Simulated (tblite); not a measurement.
**C5H11BSSi: geometry relaxation (part 1 of 4)**

System: C5H11BSSi.
Method: GFN2-xTB geometry optimisation, gas phase (tblite 0.8.0).

It belongs to a series of runs on one base structure; here: Ga replaced by B.

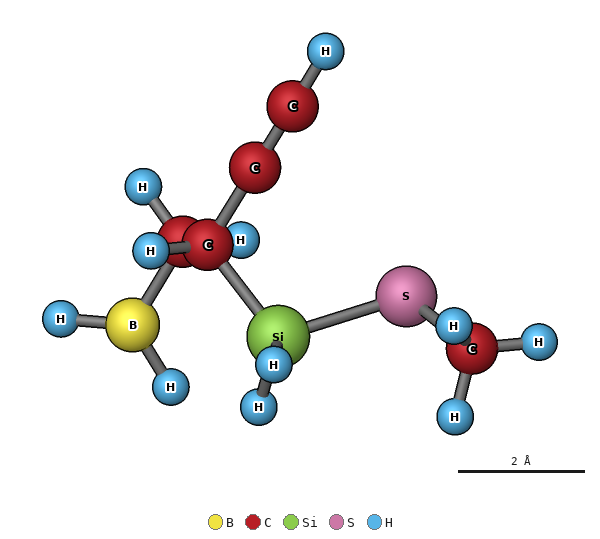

The input geometry (ball-and-stick view, seen at a tilt).

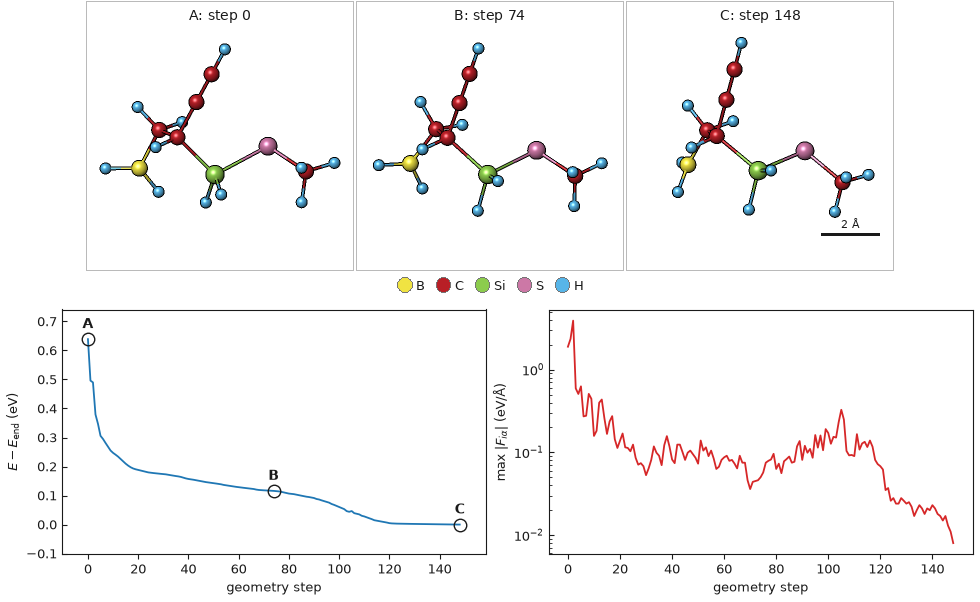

Frames of the relaxation (ball-and-stick view, seen at a tilt) above the curves, on which the letters mark them (steps are counted from 0).

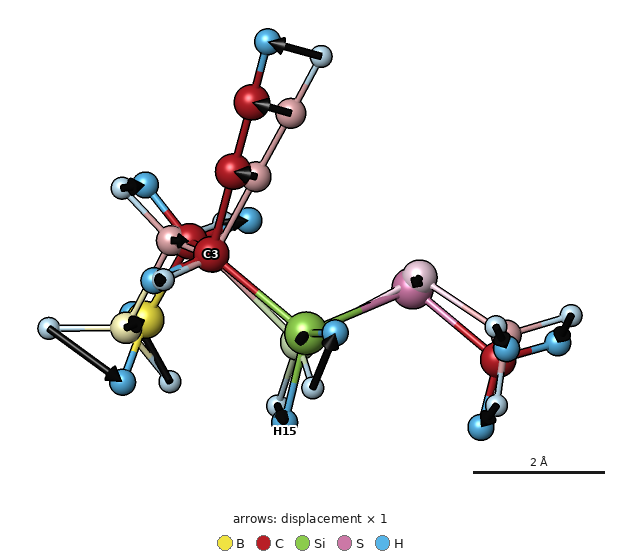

Start (faint) and end (solid) with the displacements as black arrows, at true length (ball-and-stick view, seen at a tilt). The two geometries are laid on each other by the best rigid fit. H9 moves most after the best rigid fit: 1.49 Å. Largest moves by element: H 1.49 Å, C 0.65 Å, Si 0.56 Å, B 0.44 Å, S 0.23 Å. Distances before and after: C3–Si6 1.860 → 1.906 Å, C3–C4 1.493 → 1.447 Å, C2–C3 1.508 → 1.538 Å, C2–H11 1.122 → 1.095 Å. Among the angles that change: B1–C2–C3 109.4° → 116.8°, Si6–S7–C8 105.9° → 99.0°, H11–C2–H12 109.5° → 104.0°. Over 148 geometry steps the energy falls by 0.639 eV. Largest force component: 1.9 eV/Å at the start, 0.008 eV/Å at the end. (Atoms are counted from 1 in the order of the input.)

The input that produced these results follows, with the program's output.

### Input file
```
{"job": {"kind": "relax", "xc": "GFN2-xTB", "basis": "xTB"}, "charge": 0, "multiplicity": 1}
B     -2.182100    -1.998400    -0.345100
C     -1.927600    -0.514500    -0.853000
C     -1.215400     0.266800     0.222400
C     -0.954300     1.669500    -0.215700
C     -0.739600     2.803600    -0.529100
Si     0.431300    -0.538100     0.540900
S      1.869300     0.299800    -0.851700
C      3.423200     0.493900     0.088100
H     -1.303800    -2.789400    -0.421200
H     -3.307300    -2.373000    -0.214100
H     -1.269600    -0.576100    -1.760200
H     -2.890300    -0.059500    -1.127600
H     -1.808000     0.296000     1.173800
H     -0.559300     3.810200    -0.817500
H      0.403700    -1.983900     0.352600
H      0.884500    -0.222900     1.910400
H      3.610000    -0.510700     0.540900
H      3.259800     1.208300     0.886300
H      4.265700     0.727600    -0.572600
```

The first line tells a small driver script what to run in tblite; the rest is the geometry in Å.

Run as:
```bash
OMP_NUM_THREADS=1 python <driver script> task.json out
```

### Log
```
step      E/eV     max force
  0    -610.32401    1.916
  1    -610.46680    2.502
  2    -610.47308    4.128
  3    -610.58352    0.697
  4    -610.61600    0.552
  5    -610.65711    0.676
  6    -610.66801    0.299
  7    -610.68164    0.282
  8    -610.69440    0.540
  9    -610.70773    0.472
 10    -610.71585    0.176
 11    -610.72209    0.194
 12    -610.72881    0.421
 13    -610.73679    0.460
 14    -610.74513    0.275
 15    -610.75293    0.210
 16    -610.75971    0.245
 17    -610.76541    0.283
 18    -610.76965    0.146
 19    -610.77247    0.117
 20    -610.77459    0.160
 21    -610.77671    0.192
 22    -610.77906    0.132
 23    -610.78133    0.124
 24    -610.78309    0.106
 25    -610.78431    0.128
 26    -610.78534    0.090
 27    -610.78636    0.080
 28    -610.78731    0.075
 29    -610.78812    0.076
 30    -610.78887    0.071
 31    -610.78982    0.075
 32    -610.79117    0.098
 33    -610.79285    0.119
 34    -610.79444    0.110
 35    -610.79572    0.106
 36    -610.79700    0.093
 37    -610.79877    0.143
 38    -610.80125    0.177
 39    -610.80389    0.133
 40    -610.80580    0.105
 41    -610.80709    0.098
 42    -610.80842    0.132
 43    -610.81013    0.148
 44    -610.81203    0.127
 45    -610.81377    0.086
 46    -610.81525    0.100
 47    -610.81662    0.106
 48    -610.81792    0.099
 49    -610.81913    0.092
 50    -610.82031    0.080
 51    -610.82149    0.148
 52    -610.82273    0.110
 53    -610.82415    0.115
 54    -610.82624    0.099
 55    -610.82763    0.119
 56    -610.82939    0.106
 57    -610.83062    0.065
 58    -610.83182    0.085
 59    -610.83296    0.085
 60    -610.83414    0.103
 61    -610.83523    0.124
 62    -610.83626    0.105
 63    -610.83728    0.098
 64    -610.83821    0.089
 65    -610.83915    0.087
 66    -610.84040    0.095
 67    -610.84236    0.091
 68    -610.84364    0.080
 69    -610.84444    0.053
 70    -610.84487    0.039
 71    -610.84530    0.045
 72    -610.84578    0.054
 73    -610.84633    0.054
 74    -610.84692    0.058
 75    -610.84762    0.058
 76    -610.84862    0.076
 77    -610.85017    0.086
 78    -610.85227    0.110
 79    -610.85449    0.109
 80    -610.85613    0.072
 81    -610.85717    0.075
 82    -610.85810    0.064
 83    -610.85977    0.085
 84    -610.86148    0.095
 85    -610.86344    0.103
 86    -610.86525    0.086
 87    -610.86689    0.080
 88    -610.86807    0.148
 89    -610.86974    0.141
 90    -610.87143    0.090
 91    -610.87477    0.126
 92    -610.87648    0.104
 93    -610.87943    0.112
 94    -610.88196    0.101
 95    -610.88429    0.176
 96    -610.88739    0.125
 97    -610.89199    0.172
 98    -610.89510    0.155
 99    -610.89863    0.197
100    -610.90196    0.172
101    -610.90536    0.133
102    -610.90961    0.159
103    -610.91657    0.188
104    -610.91890    0.265
105    -610.91634    0.350
106    -610.92362    0.267
107    -610.92566    0.128
108    -610.92780    0.101
109    -610.93261    0.109
110    -610.93484    0.101
111    -610.93820    0.177
112    -610.94115    0.122
113    -610.94426    0.143
114    -610.94794    0.145
115    -610.94951    0.131
116    -610.95125    0.149
117    -610.95250    0.131
118    -610.95396    0.096
119    -610.95599    0.088
120    -610.95803    0.073
121    -610.95891    0.062
122    -610.95937    0.046
123    -610.95967    0.046
124    -610.95990    0.033
125    -610.96008    0.029
126    -610.96022    0.024
127    -610.96036    0.025
128    -610.96050    0.029
129    -610.96064    0.027
130    -610.96081    0.027
131    -610.96098    0.027
132    -610.96111    0.023
133    -610.96121    0.024
134    -610.96130    0.021
135    -610.96138    0.023
136    -610.96148    0.022
137    -610.96164    0.023
138    -610.96187    0.024
139    -610.96214    0.029
140    -610.96235    0.031
141    -610.96247    0.025
142    -610.96254    0.021
143    -610.96262    0.019
144    -610.96272    0.018
145    -610.96280    0.017
146    -610.96283    0.013
147    -610.96286    0.011
148    -610.96288    0.010
```

### Trajectory as extended XYZ (Å, eV, eV/Å), 43 of the 149 frames kept, from step=0 to step=148
```
19
Properties=species:S:1:pos:R:3:forces:R:3 step=0 energy=-610.32401
B    -2.1821   -1.9984   -0.3451   -0.5440  -0.4390  -0.9780
C    -1.9276   -0.5145   -0.8530   -0.4560  -1.0800  -0.6690
C    -1.2154    0.2668    0.2224   -0.1820   1.8920   0.2450
C    -0.9543    1.6695   -0.2157   -0.5030  -1.0550   0.5870
C    -0.7396    2.8036   -0.5291    0.0300   0.4890  -0.1260
Si    0.4313   -0.5381    0.5409    1.6400  -0.0800   0.5410
S     1.8693    0.2998   -0.8517   -0.0230   0.1010  -0.2300
C     3.4232    0.4939    0.0881    0.0370  -1.4310   0.5630
H    -1.3038   -2.7894   -0.4212   -0.5430   0.1460   0.2130
H    -3.3073   -2.3730   -0.2141    0.5450   0.1290   0.2760
H    -1.2696   -0.5761   -1.7602   -0.5640   0.3050   0.5850
H    -2.8903   -0.0595   -1.1276    0.4070   0.2440  -0.0630
H    -1.8080    0.2960    1.1738    0.2520   0.0640  -0.7540
H    -0.5593    3.8102   -0.8175   -0.0620  -0.4960   0.0920
H     0.4037   -1.9839    0.3526    0.3080   0.1300   0.1480
H     0.8845   -0.2229    1.9104   -0.0080  -0.0310  -0.1990
H     3.6100   -0.5107    0.5409    0.0540   0.7910  -0.2390
H     3.2598    1.2083    0.8863    0.2030   0.1630  -0.1680
H     4.2657    0.7276   -0.5726   -0.5900   0.1590   0.1750
19
Properties=species:S:1:pos:R:3:forces:R:3 step=4 energy=-610.61600
B    -2.2058   -2.0190   -0.4033   -0.1440  -0.0350  -0.3490
C    -1.9424   -0.5427   -0.8586    0.0410   0.1450   0.0300
C    -1.2064    0.3002    0.2178    0.1610  -0.3200  -0.0360
C    -0.9789    1.6664   -0.1991   -0.1290   0.3170  -0.0610
C    -0.7452    2.7983   -0.5272   -0.1560  -0.5080   0.1490
Si    0.4914   -0.5303    0.5540    0.0520   0.1540  -0.0410
S     1.8750    0.3055   -0.8633    0.1030   0.0510  -0.1050
C     3.4152    0.4599    0.1041   -0.1190  -0.1570   0.0570
H    -1.3325   -2.7886   -0.4090   -0.1260  -0.1670   0.0550
H    -3.2925   -2.3722   -0.1941   -0.1640  -0.0990   0.1830
H    -1.2933   -0.5592   -1.7409   -0.0780   0.1130  -0.0380
H    -2.8728   -0.0434   -1.1344    0.0480   0.1910  -0.0240
H    -1.8016    0.3028    1.1419    0.0510   0.0290  -0.1600
H    -0.5614    3.7871   -0.8142    0.0220   0.0890  -0.0490
H     0.4260   -1.9754    0.3631    0.2810   0.1220   0.1250
H     0.8926   -0.2207    1.9144    0.1820   0.0800   0.1650
H     3.6214   -0.5043    0.5459    0.1180  -0.1050   0.1330
H     3.2728    1.2104    0.8727    0.0550   0.0460   0.0020
H     4.2286    0.7342   -0.5620   -0.1980   0.0530  -0.0370
19
Properties=species:S:1:pos:R:3:forces:R:3 step=7 energy=-610.68164
B    -2.2340   -2.0315   -0.4603   -0.0420   0.0140   0.1870
C    -1.9457   -0.5387   -0.8632   -0.0190  -0.0490  -0.1510
C    -1.1879    0.2800    0.2102   -0.1090   0.0460  -0.0530
C    -1.0078    1.6615   -0.1922    0.0420  -0.2770  -0.0280
C    -0.7579    2.7838   -0.5227    0.0140   0.2450  -0.0840
Si    0.5197   -0.5081    0.5580   -0.0330   0.0480   0.0800
S     1.8878    0.3124   -0.8794   -0.0190  -0.0420   0.0730
C     3.4030    0.4391    0.1165    0.0960   0.1000  -0.0140
H    -1.3623   -2.8092   -0.4007   -0.1260  -0.0260  -0.0960
H    -3.3085   -2.3834   -0.1661   -0.0730   0.0190  -0.0410
H    -1.3072   -0.5380   -1.7469    0.0670   0.0410  -0.1980
H    -2.8609   -0.0095   -1.1367   -0.0040   0.1280   0.0710
H    -1.7935    0.3036    1.1175   -0.0160  -0.1610   0.1670
H    -0.5636    3.7759   -0.8149   -0.0750  -0.1160   0.0370
H     0.4747   -1.9552    0.3845    0.2060   0.0510   0.0830
H     0.9208   -0.2077    1.9330    0.1130   0.0970  -0.0650
H     3.6400   -0.5185    0.5663   -0.0110   0.0250   0.0140
H     3.2821    1.2123    0.8687   -0.0640  -0.0820   0.0690
H     4.1914    0.7405   -0.5640    0.0530  -0.0610  -0.0510
19
Properties=species:S:1:pos:R:3:forces:R:3 step=11 energy=-610.72209
B    -2.2625   -2.0290   -0.4596   -0.0090   0.0840  -0.0550
C    -1.9500   -0.5395   -0.8966   -0.0010   0.0210   0.1090
C    -1.1971    0.2619    0.2028    0.0760  -0.0780   0.0270
C    -1.0105    1.6396   -0.2055    0.0090   0.0830   0.0370
C    -0.7760    2.7719   -0.5224   -0.0590  -0.1820   0.0310
Si    0.5256   -0.4844    0.5744    0.0290  -0.0680  -0.0080
S     1.8936    0.3087   -0.8729    0.0020   0.0130   0.0310
C     3.4114    0.4377    0.1225   -0.0260  -0.0220  -0.0170
H    -1.4087   -2.8301   -0.4182   -0.0540   0.0710  -0.0530
H    -3.3389   -2.3831   -0.1567    0.0160   0.1590  -0.0310
H    -1.3087   -0.5167   -1.7891   -0.1420  -0.0380   0.1140
H    -2.8523    0.0365   -1.1257    0.0140  -0.0970  -0.0850
H    -1.7884    0.2656    1.1280   -0.0120  -0.0870  -0.1210
H    -0.5801    3.7597   -0.8125   -0.0450   0.0280  -0.0180
H     0.5557   -1.9313    0.4199    0.0530  -0.0670   0.0670
H     0.9672   -0.1716    1.9329    0.0280   0.1480  -0.0350
H     3.6495   -0.5181    0.5796   -0.0060   0.0300  -0.0670
H     3.2749    1.1987    0.8839    0.0330   0.0040  -0.0100
H     4.1853    0.7326   -0.5770    0.0940  -0.0020   0.0830
19
Properties=species:S:1:pos:R:3:forces:R:3 step=14 energy=-610.74513
B    -2.2818   -2.0120   -0.4651   -0.0580  -0.0300  -0.0740
C    -1.9552   -0.5378   -0.8974    0.0010   0.0700  -0.1080
C    -1.1898    0.2389    0.1989    0.0340   0.0540   0.1180
C    -1.0114    1.6213   -0.2002    0.0230   0.1500   0.0640
C    -0.7940    2.7554   -0.5245   -0.0580  -0.2590   0.0710
Si    0.5377   -0.4839    0.5849    0.0580  -0.1010   0.0290
S     1.8969    0.3083   -0.8608   -0.0010   0.0850  -0.2180
C     3.4144    0.4402    0.1204    0.0800  -0.1220   0.0920
H    -1.4513   -2.8267   -0.4431    0.1460  -0.0510  -0.0160
H    -3.3557   -2.3467   -0.1591   -0.1570   0.0990   0.0370
H    -1.3353   -0.5116   -1.7969    0.0870  -0.0910  -0.0280
H    -2.8452    0.0468   -1.1346   -0.1380   0.0050   0.0230
H    -1.7901    0.2202    1.1167    0.0250   0.0070  -0.0270
H    -0.6038    3.7447   -0.8118   -0.0470   0.0440  -0.0290
H     0.6195   -1.9320    0.4580   -0.0280  -0.0810   0.0780
H     1.0027   -0.1152    1.9228   -0.0440   0.1110  -0.0270
H     3.6539   -0.5146    0.5747   -0.0050  -0.0750  -0.0180
H     3.2767    1.1881    0.8912    0.0500   0.1090   0.0120
H     4.2020    0.7258   -0.5664    0.0330   0.0770   0.0220
19
Properties=species:S:1:pos:R:3:forces:R:3 step=18 energy=-610.76965
B    -2.3144   -2.0020   -0.4864    0.0010  -0.0210  -0.0040
C    -1.9625   -0.5291   -0.9142    0.0110  -0.0770  -0.0080
C    -1.1776    0.2130    0.2029   -0.0460  -0.0760  -0.0690
C    -1.0120    1.6017   -0.1711    0.0070  -0.0920   0.0790
C    -0.8187    2.7286   -0.5242    0.0210   0.1440  -0.0110
Si    0.5657   -0.4939    0.5936   -0.0060   0.0700  -0.1230
S     1.9078    0.3202   -0.8759    0.0900  -0.0320   0.0830
C     3.4275    0.4333    0.1276   -0.0160   0.0520  -0.0480
H    -1.4828   -2.8274   -0.4754   -0.0600   0.0440   0.0020
H    -3.4015   -2.2852   -0.1547    0.0300   0.0140  -0.0040
H    -1.3458   -0.5193   -1.8156    0.0660   0.0190  -0.0160
H    -2.8567    0.0627   -1.1378    0.0830   0.0090   0.0430
H    -1.7889    0.1692    1.1087    0.0420   0.0150   0.1010
H    -0.6449    3.7228   -0.8137   -0.0600  -0.0400   0.0010
H     0.6894   -1.9472    0.5208   -0.0620   0.0150   0.0670
H     1.0343   -0.0279    1.9043   -0.0870   0.0190  -0.0730
H     3.6585   -0.5299    0.5689   -0.0240  -0.0040  -0.0020
H     3.2897    1.1885    0.8972    0.0230  -0.0640  -0.0320
H     4.2233    0.7310   -0.5474   -0.0150   0.0060   0.0130
19
Properties=species:S:1:pos:R:3:forces:R:3 step=21 energy=-610.77671
B    -2.3202   -2.0020   -0.4894   -0.0110   0.0400  -0.0240
C    -1.9611   -0.5343   -0.9210    0.0470   0.0400   0.0320
C    -1.1805    0.2032    0.2012    0.0500   0.0270   0.0550
C    -1.0080    1.5976   -0.1573   -0.0260   0.0770  -0.0670
C    -0.8232    2.7254   -0.5201   -0.0420  -0.1690   0.0820
Si    0.5688   -0.4924    0.5804   -0.0350  -0.0080  -0.0060
S     1.9194    0.3203   -0.8758   -0.0170  -0.0190  -0.0700
C     3.4319    0.4338    0.1259    0.0290  -0.0490   0.0240
H    -1.4892   -2.8231   -0.4817   -0.0330  -0.0430   0.0150
H    -3.4094   -2.2692   -0.1550    0.0250  -0.0280   0.0110
H    -1.3362   -0.5224   -1.8201   -0.0250   0.0310   0.0550
H    -2.8525    0.0644   -1.1330    0.0680   0.0050  -0.0470
H    -1.7814    0.1615    1.1193    0.0720  -0.0350  -0.0520
H    -0.6614    3.7182   -0.8151   -0.0300   0.0250   0.0040
H     0.6884   -1.9504    0.5419   -0.0480   0.0720   0.0350
H     1.0241   -0.0072    1.8885   -0.0630   0.0150  -0.0560
H     3.6550   -0.5333    0.5652    0.0180   0.0290  -0.0070
H     3.2957    1.1844    0.8963   -0.0020   0.0000   0.0470
H     4.2299    0.7347   -0.5425    0.0250  -0.0090  -0.0310
```

Time and hardware: the GFN2-xTB geometry optimisation behind this (19 atoms in its input) took 2.2 s (wall time) on one thread of Arm Neoverse N1, with a peak memory of 0.18 GiB. The host was shared with other jobs, which can slow a run.
